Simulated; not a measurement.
**(MgS)3(BeTe)1 [001] superlattice, started as zinc blende: phonons and vibrational spectra**

Task: relax (MgS)3(BeTe)1 [001] superlattice, started as zinc blende, then find its harmonic phonons.

Program: an electronic-structure code. Level of theory: DFT PBEsol, scalar-relativistic, plane waves, PAW. Results are calculated unless marked as measured.

The structure was built from a prototype and need not be the compound's stable phase.

## Step 1: Set-up

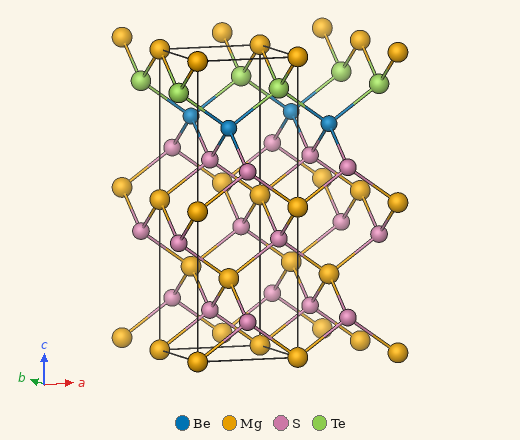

The starting structure, seen slightly off an axis (beryllium blue, magnesium orange, sulfur pink, tellurium green). 2×2×1 cells are drawn. Some periodic images of atoms are drawn too.

## Step 2: Rough relaxation

The start is far from rest, so a relaxation with loose tolerances brings it close first.

input.yaml

```yaml
crystal:
  lattice:
    - [2.81125, 2.81125, 0.0]
    - [-2.81125, 2.81125, 0.0]
    - [0.0, 0.0, 11.245]
  atoms:
    - { symbol: Be, position: [0.5, 0.5, 0.75] }
    - { symbol: Mg, position: [0.0, 0.0, 0.0] }
    - { symbol: Mg, position: [0.5, 0.5, 0.25] }
    - { symbol: Mg, position: [0.0, 0.0, 0.5] }
    - { symbol: S, position: [0.5, 0.0, 0.125] }
    - { symbol: S, position: [0.0, 0.5, 0.375] }
    - { symbol: S, position: [0.5, 0.0, 0.625] }
    - { symbol: Te, position: [0.0, 0.5, 0.875] }
kpoints:
  mp_grid: { grid: [6, 6, 2] }
hamiltonian:
  xc: pbesol
scf:
  occupations: { method: gaussian, width: 0.1 }
output:
  forces: true
  stress: true
  eigenvalues: true
relax:
  adjacent_minimum: "off"
  f_tol: 0.05
  max_steps: 80
  cell: { stress_tol: 0.5 }
```

The run is started by

```
> dft run input.yaml --threads 8 --pin off --max-ram 14336MiB --backend cpu --events-out ev --progress --plain --runs-dir out
```

Numbers of over 12 decimals in the logs are rounded to 6 here.

The program printed:

```text
The last accepted step is kept in <dir> (removed where the run ends without a failure and the disk answers)
Engine: dft, aarch64-unknown-linux-gnu
Pseudopotentials: kind: paw
Pseudopotential: Be, paw, valence charge 2, recommended cutoff 420 eV (normal), Be.paw
Pseudopotential: Mg, paw, valence charge 10, recommended cutoff 420 eV (normal), Mg.paw
[...]
- [2.832485, 2.832485, 0]
    - [-2.768830, 2.768830, 0]
    - [0, 0, 11.464202]
  atoms:
    - { symbol: Be, position: [0.5, 0.5, 0.725410] }
    - { symbol: Mg, position: [0, 0, 0.010541] }
    - { symbol: Mg, position: [0.5, 0.5, 0.260817] }
    - { symbol: Mg, position: [0, 0, 0.509849] }
    - { symbol: S, position: [0.500000, 0, 0.133005] }
    - { symbol: S, position: [0, 0.5, 0.382514] }
    - { symbol: S, position: [0.500000, 0, 0.632640] }
    - { symbol: Te, position: [0, 0.5, 0.845225] }
[key lines of the parts left out:]
SCF converged after 3 iterations
Free energy (F): -15391.452951 eV
Fermi energy:    6.303422 eV
P = ⅓ Tr σ = 0.0032 GPa (0.032 kbar)
```

The job ended after 17 s (8 threads of Arm Neoverse V1, shared host; peak memory 0.71 GiB; 2.1 min of CPU time).

The steps of the relaxation:

```
step  energy less that of the first step (eV)  largest force component (eV/Å)  pressure (GPa)  volume (Å³)
   1                                   0.0000                          3.2457            2.56       177.74
   2                                  -0.8068                          0.7921            0.50       179.59
   3                                  -0.9469                          0.1236            0.12       179.48
   4                                  -0.9493                          0.0277            0.00       179.82
  5*                                  -0.9494                          0.0278            0.00       179.82
```

Relaxation steps marked * repeat the geometry before them on a plane-wave basis chosen anew for their cell, so energy and pressure can jump there.

Forces are held to the 4 operations that the run works with; a distortion that breaks them can't arise in this run.

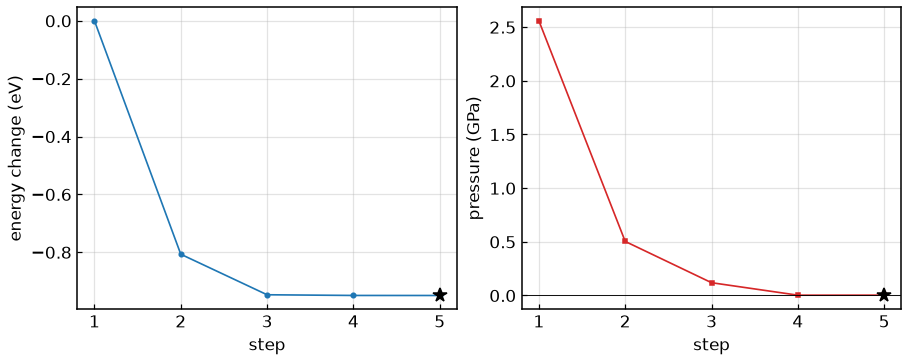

Energy and pressure along the relaxation. Stars mark steps on a basis chosen anew.

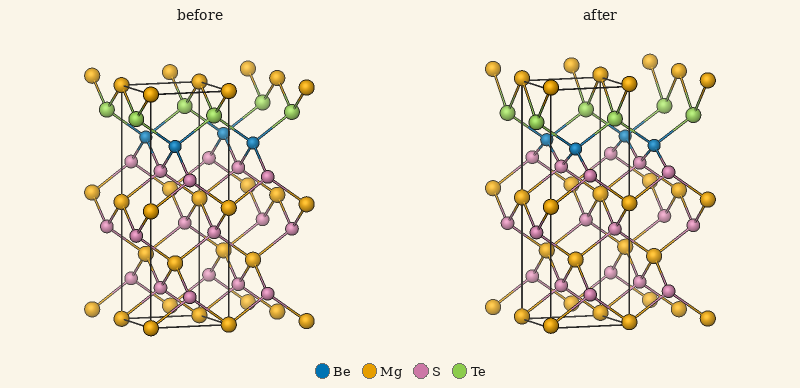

The structure before and after the relaxation, drawn at the same scale.

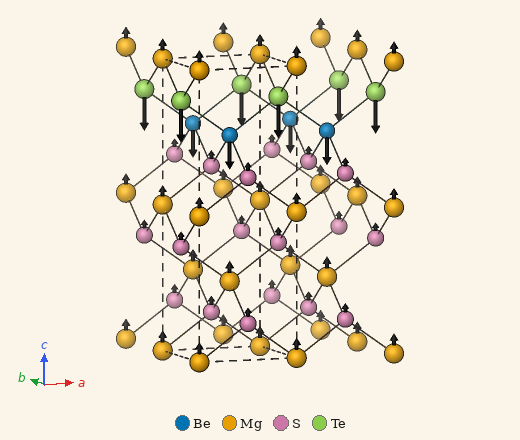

Displacements in the relaxation, exaggerated, measured against the changing cell; the longest in the cell stands for 0.34 Å. 2×2×1 cells are drawn. Some periodic images of atoms are drawn too.

```
conventional cell, symmetrised  before   after  change
                         a (Å)   3.976   3.916  -1.5 %
                         b (Å)   3.976   4.006  +0.8 %
                         c (Å)  11.245  11.464  +1.9 %
              volume (Å³/atom)   22.22   22.48  +1.2 %
```

The atoms that moved most (Å, as changes of fractional coordinates times the final cell):

```
atom     dx     dy      dz  length
 Te8  0.000  0.000  -0.341   0.341
 Be1  0.000  0.000  -0.282   0.282
 Mg3  0.000  0.000   0.124   0.124
 Mg2  0.000  0.000   0.121   0.121
 Mg4  0.000  0.000   0.113   0.113
  S5  0.000  0.000   0.092   0.092
  S7  0.000  0.000   0.088   0.088
  S6  0.000  0.000   0.086   0.086
```

The relaxed structure:

```cif
data_structure
_symmetry_space_group_name_H-M 'P 1'
_symmetry_Int_Tables_number 1
_cell_length_a 4.0057
_cell_length_b 3.9157
_cell_length_c 11.4642
_cell_angle_alpha 90.000
_cell_angle_beta 90.000
_cell_angle_gamma 90.000
_cell_volume 179.82
loop_
_atom_site_label
_atom_site_type_symbol
_atom_site_fract_x
_atom_site_fract_y
_atom_site_fract_z
_atom_site_occupancy
Be1 Be 0.50000 0.50000 0.72541 1
Mg2 Mg 0.00000 0.00000 0.01054 1
Mg3 Mg 0.50000 0.50000 0.26082 1
Mg4 Mg 0.00000 0.00000 0.50985 1
S5 S 0.50000 0.00000 0.13301 1
S6 S 0.00000 0.50000 0.38251 1
S7 S 0.50000 0.00000 0.63264 1
Te8 Te 0.00000 0.50000 0.84522 1
```

Numbers from this step:

```yaml
pressure: 0.003222 GPa
gap_on_the_k_mesh: 1.211 eV
volume_per_atom: 22.48 Å³
direct_gap_on_mesh: 1.454 eV
```

In this step the volume went from 22.22 to 22.48 Å³/atom.

## Step 3: Relaxation

Harmonic phonons are second derivatives at a point where the forces vanish, and they are wanted at zero stress, so atoms and cell are relaxed first.

input.yaml

```yaml
crystal:
  lattice:
    - [2.832484869, 2.832484869, 0.0]
    - [-2.7688303289, 2.7688303289, 0.0]
    - [0.0, 0.0, 11.4642017936]
  atoms:
    - { symbol: Be, position: [0.5, 0.5, 0.7254096346] }
    - { symbol: Mg, position: [0.0, 0.0, 0.0105411516] }
    - { symbol: Mg, position: [0.5, 0.5, 0.260816748] }
    - { symbol: Mg, position: [0.0, 0.0, 0.5098486733] }
    - { symbol: S, position: [0.5, 0.0, 0.1330051547] }
    - { symbol: S, position: [0.0, 0.5, 0.3825139678] }
    - { symbol: S, position: [0.5, 0.0, 0.6326398011] }
    - { symbol: Te, position: [0.0, 0.5, 0.8452248689] }
kpoints:
  mp_grid: { grid: [6, 6, 2] }
hamiltonian:
  xc: pbesol
scf:
  occupations: { method: gaussian, width: 0.02 }
output:
  forces: true
  stress: true
  eigenvalues: true
  write_density: true
  write_potential: true
  elf: true
  volumetric_format: npy
relax:
  adjacent_minimum: "off"
  f_tol: 0.005
  max_steps: 80
  cell: { stress_tol: 0.05 }
```

The program printed:

```text
[...]
Crystal: 8 atoms, lattice volume = 179.820 Å³
Basis set: ecut = 420 eV, 3555 PW (Γ), exchange–correlation on 54×54×160 points (8 copies of the dense FFT grid, shifted against one another)
Bands: 41, of which v1, the nominal top of the filled ones, is band 33 counted from 1 (32 counted from 0)
Symmetry: 4 space group operations
[...]
k-points: 32 of 72
[...]
SCF iter   1: F=—  HF=-15391.463352 eV  |F-HF|=—  |Δ(HF+E_count)|=         —  Δρ=3.36e-3  dr2=3.57e-2  ethr=1.77e-3  ⟨swp⟩=9.8  Hψ=6729  notcnv=0  defer=1
[...]
SCF iter   7: F=-15391.452951 eV  HF=-15391.452951 eV  |F-HF|=1.20e-8  |Δ(HF+E_count)|=   2.94e-7  Δρ=3.16e-6  dr2=2.85e-8  ethr=1.52e-10  ⟨swp⟩=15.3  Hψ=10273  notcnv=0
SCF 1 converged in 7 iterations: F = -15391.452951 eV  dr2 = 2.85e-8
[...]
relax step   1: F+E_penalty+E_count = -15391.45295071 eV  Δ(F+E_penalty+E_count) = +0.000e0 eV  max|allowed force component| = 2.781e-2 eV/Å  Δτ_max = 0.0000 Å  P = +0.003 GPa  Ω = 179.820 Å³  (7 SCF iters, dr2 threshold 1.00e-7 eV, accepted)
Crystal: 8 atoms, lattice volume = 179.757 Å³
Basis set: ecut = 420 eV, 3547 PW (Γ), exchange–correlation on 54×54×160 points (8 copies of the dense FFT grid, shifted against one another)
[...]
SCF iter   5: F=-15391.453004 eV  HF=-15391.453004 eV  |F-HF|=1.07e-9  |Δ(HF+E_count)|=   1.59e-8  Δρ=1.07e-6  dr2=3.24e-9  ethr=7.32e-11  ⟨swp⟩=9.6  Hψ=8270  notcnv=0
SCF 2 converged in 5 iterations: F = -15391.453004 eV  dr2 = 3.24e-9
relax step   2: F+E_penalty+E_count = -15391.45300386 eV  Δ(F+E_penalty+E_count) = -5.316e-5 eV  max|allowed force component| = 1.598e-2 eV/Å  Δτ_max = 0.0039 Å  P = +0.025 GPa  Ω = 179.757 Å³  energy of the carried Pulay correction = +3.421e-6 eV  (5 SCF iters, dr2 threshold 4.83e-8 eV, accepted)
Crystal: 8 atoms, lattice volume = 179.821 Å³
[...]
SCF iter   4: F=-15391.453045 eV  HF=-15391.453045 eV  |F-HF|=1.13e-9  |Δ(HF+E_count)|=   4.59e-9  Δρ=2.05e-6  dr2=1.42e-8  ethr=2.42e-11  ⟨swp⟩=8.1  Hψ=8934  notcnv=0
SCF 3 converged in 4 iterations: F = -15391.453045 eV  dr2 = 1.42e-8
relax step   3: F+E_penalty+E_count = -15391.45304453 eV  Δ(F+E_penalty+E_count) = -4.067e-5 eV  max|allowed force component| = 3.303e-3 eV/Å  Δτ_max = 0.0015 Å  P = +0.002 GPa  Ω = 179.821 Å³  energy of the carried Pulay correction = -5.751e-8 eV  (4 SCF iters, dr2 threshold 1.60e-8 eV, accepted)
[...]
SCF iter   5: F=-15391.453044 eV  HF=-15391.453044 eV  |F-HF|=1.78e-10  |Δ(HF+E_count)|=   1.47e-9  Δρ=1.36e-7  dr2=1.44e-11  ethr=1.00e-12  ⟨swp⟩=7.3  Hψ=6100  notcnv=0
SCF 4 converged in 5 iterations: F = -15391.453044 eV  dr2 = 1.44e-11
relax step   4: F+E_penalty+E_count = -15391.45304446 eV  Δ(F+E_penalty+E_count) = +6.846e-8 eV  max|allowed force component| = 3.296e-3 eV/Å  Δτ_max = 0.0000 Å  P = +0.002 GPa  Ω = 179.821 Å³  stress off target by 1.08e-2 GPa  SCF on the basis re-selected at this cell (its energy is not comparable with the rows above)  (5 SCF iters)
basis re-selected at this cell: Δ(F+E_penalty+E_count) = +6.846e-8 eV, ΔP = +0.000 GPa vs the last step (what re-selecting the basis moved, of the pressure what is left beyond the Pulay correction that the steps carried, after the strain that the cell walked since its last selection, with what the two solves' SCF thresholds leave and, on support functions, any second-order correction that the steps lacked; it is no m [...]
SCF converged after 5 iterations
Free energy (F): -15391.453044 eV
[...]
Internal energy: -15391.453044 eV  (E = F + TS)
E sigma→0 (E₀):  -15391.453044 eV
Fermi energy:    6.302498 eV
[...]
--- Forces (eV/Å), atoms counted from 1 ---
  atom   1  Be     0.00000000     0.00000000    -0.00186170
  atom   2  Mg    -0.00000000    -0.00000000     0.00074425
  atom   3  Mg     0.00000000     0.00000000    -0.00166373
  atom   4  Mg     0.00000000     0.00000000    -0.00195049
  atom   5  S      0.00000000    -0.00000000     0.00101916
  atom   6  S      0.00000000     0.00000000     0.00149245
  atom   7  S     -0.00000000    -0.00000000     0.00329627
  atom   8  Te     0.00000000    -0.00000000    -0.00107520
  max |Σ_I F_I| component: 1.00e-6 eV/Å
--- Stress (GPa, compression-positive) ---
       -0.001991       0.003556       0.000000
        0.003556      -0.001991       0.000000
        0.000000       0.000000       0.010801
  P = ⅓ Tr σ = 0.0023 GPa (0.023 kbar)
--- Band table (eV; the first three rows and the last of 32) ---
  k-point 0: bands = [... 29 lower, 3.4747, 4.1243, 4.6896, 5.4509, 6.9096, 7.6131, 8.3191, 8.7688, ... 4 higher]
  k-point 1: bands = [... 29 lower, 3.5010, 3.5317, 4.6677, 5.4395, 7.3499, 7.7211, 8.0812, 8.7082, ... 4 higher]
  k-point 2: bands = [... 29 lower, 3.3263, 3.9180, 4.5082, 4.6723, 7.6144, 8.1371, 8.7037, 9.4752, ... 4 higher]
  k-point 31: bands = [... 29 lower, 2.4123, 2.4142, 2.9231, 2.9652, 7.7038, 7.9714, 8.5437, 8.5615, ... 4 higher]
--- Relaxed structure (3 steps of the walk, 3 accepted, 1 SCFs on fresh bases) ---
[...]
cell:  # Å, volume = 179.8210 Å³
    - [2.831942, 2.831942, 0]
    - [-2.766714, 2.766714, 0]
    - [0, 0, 11.475239]
  atoms:
    - { symbol: Be, position: [0.5, 0.5, 0.725547] }
    - { symbol: Mg, position: [0, 0, 0.010275] }
    - { symbol: Mg, position: [0.5, 0.5, 0.260777] }
    - { symbol: Mg, position: [0, 0, 0.509918] }
    - { symbol: S, position: [0.5, 0, 0.132957] }
    - { symbol: S, position: [0, 0.500000, 0.382570] }
    - { symbol: S, position: [0.5, 0, 0.632686] }
    - { symbol: Te, position: [0, 0.500000, 0.845271] }
```

The job ended after 15 s (8 threads; peak memory 0.73 GiB; 1.8 min of CPU time).

Little changed from the start: no atom moved by 0.005 Å and no cell edge by 0.1 %.

This step gave:

```
pressure           : 0.002273 GPa
gap on the k-mesh  : 1.214 eV
direct gap on mesh : 1.459 eV
```

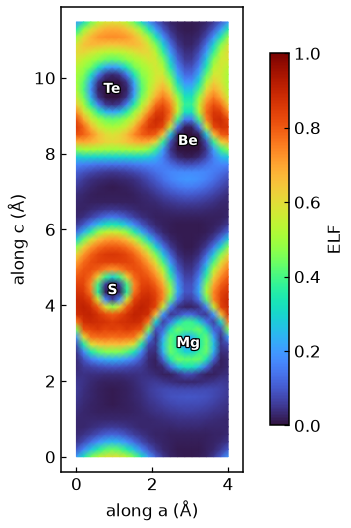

ELF in the ac plane at fractional y = 0.500, with atoms of Be and Mg and S and Te within 0.2 Å of it. It is the smooth field of the valence electrons, not physical close to the nuclei. The map starts off the cell's origin, so that atoms lie inside it.

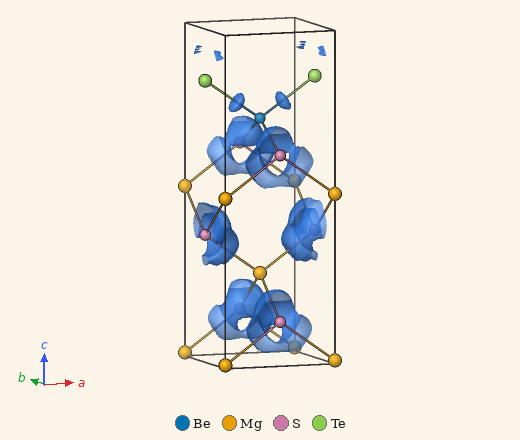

Surface of ELF = 0.84.

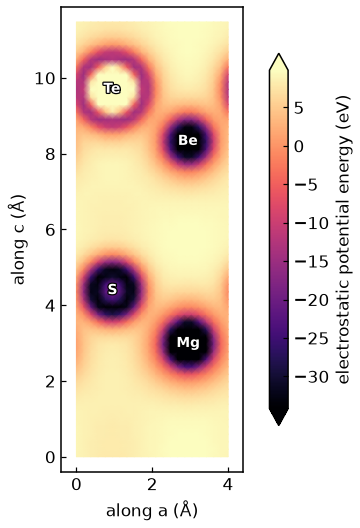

Electrostatic potential energy in the ac plane at fractional y = 0.500, with atoms of Be and Mg and S and Te within 0.2 Å of it. With pseudopotentials it is smooth inside the atoms' cores, unlike the true potential. The map starts off the cell's origin, so that atoms lie inside it.

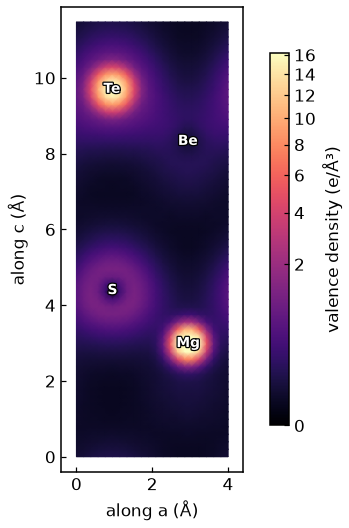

Valence density in the ac plane at fractional y = 0.500, with atoms of Be and Mg and S and Te within 0.2 Å of it. It is the smooth field of the valence electrons, not physical close to the nuclei. The map starts off the cell's origin, so that atoms lie inside it. The colour scale is stretched toward low values.

In this step the volume went from 22.48 to 22.48 Å³/atom.

## Step 4: Tight relaxation

Phonons need a cell at rest on their own settings, so the relaxation is repeated with tight tolerances on forces and stress, using the mesh and the filling of the phonon run that follows.

input.yaml

```yaml
crystal:
  lattice:
    - [2.8319420466, 2.8319420466, 0.0]
    - [-2.7667137096, 2.7667137096, 0.0]
    - [0.0, 0.0, 11.4752391407]
  atoms:
    - { symbol: Be, position: [0.5, 0.5, 0.725546623] }
    - { symbol: Mg, position: [0.0, 0.0, 0.0102751559] }
    - { symbol: Mg, position: [0.5, 0.5, 0.2607771091] }
    - { symbol: Mg, position: [0.0, 0.0, 0.5099179035] }
    - { symbol: S, position: [0.5, 0.0, 0.1329567586] }
    - { symbol: S, position: [0.0, 0.5, 0.3825695838] }
    - { symbol: S, position: [0.5, 0.0, 0.6326855022] }
    - { symbol: Te, position: [0.0, 0.5, 0.845271364] }
kpoints:
  mp_grid: { grid: [8, 8, 2] }
hamiltonian:
  xc: pbesol
scf:
  occupations: { method: fixed }
output:
  forces: true
  stress: true
  eigenvalues: true
relax:
  adjacent_minimum: "off"
  f_tol: 0.001
  max_steps: 60
  cell: { stress_tol: 0.01 }
```

The program printed:

```text
[...]
Crystal: 8 atoms, lattice volume = 179.821 Å³
Basis set: ecut = 420 eV, 3547 PW (Γ), exchange–correlation on 54×54×160 points (8 copies of the dense FFT grid, shifted against one another)
Bands: 41, of which v1, the nominal top of the filled ones, is band 33 counted from 1 (32 counted from 0)
Symmetry: 4 space group operations
[...]
k-points: 50 of 128
[...]
- [-2.765144, 2.765144, 0]
    - [0, 0, 11.484994]
  atoms:
    - { symbol: Be, position: [0.500000, 0.5, 0.725533] }
    - { symbol: Mg, position: [0, 0, 0.010248] }
    - { symbol: Mg, position: [0.500000, 0.5, 0.260756] }
    - { symbol: Mg, position: [0, 0, 0.509921] }
    - { symbol: S, position: [0.500000, 0, 0.132941] }
    - { symbol: S, position: [0, 0.500000, 0.382578] }
    - { symbol: S, position: [0.500000, 0, 0.632742] }
    - { symbol: Te, position: [0, 0.500000, 0.845280] }
[key lines of the parts left out:]
SCF converged after 5 iterations
Free energy (F): -15391.456542 eV
Fermi energy:    5.704568 eV
P = ⅓ Tr σ = 0.0038 GPa (0.038 kbar)
```

Wall time 21 s (8 threads); peak memory 0.8 GiB; 2.7 min of CPU time.

Little changed from the start: no atom moved by 0.005 Å and no cell edge by 0.1 %.

Numbers from this step:

```yaml
pressure: 0.003770 GPa
gap_on_the_k_mesh: 1.208 eV
volume_per_atom: 22.47 Å³
direct_gap_on_mesh: 1.455 eV
```

The largest force component left is 0.81 meV/Å and the pressure is 0.004 GPa, within the tolerances set. The cell now holds 22.47 Å³/atom.

[end of part 1 of 3]

[Logs are printed without paths, hosts, clocks, repeated set-up lines and the standing remarks that a program may print on its own settings, such as how far it seeks lower states.]

[Hosts, paths, dates, database ids (printed as entryN), source tags and the programs' standing remarks are cut or masked in the printed files.]
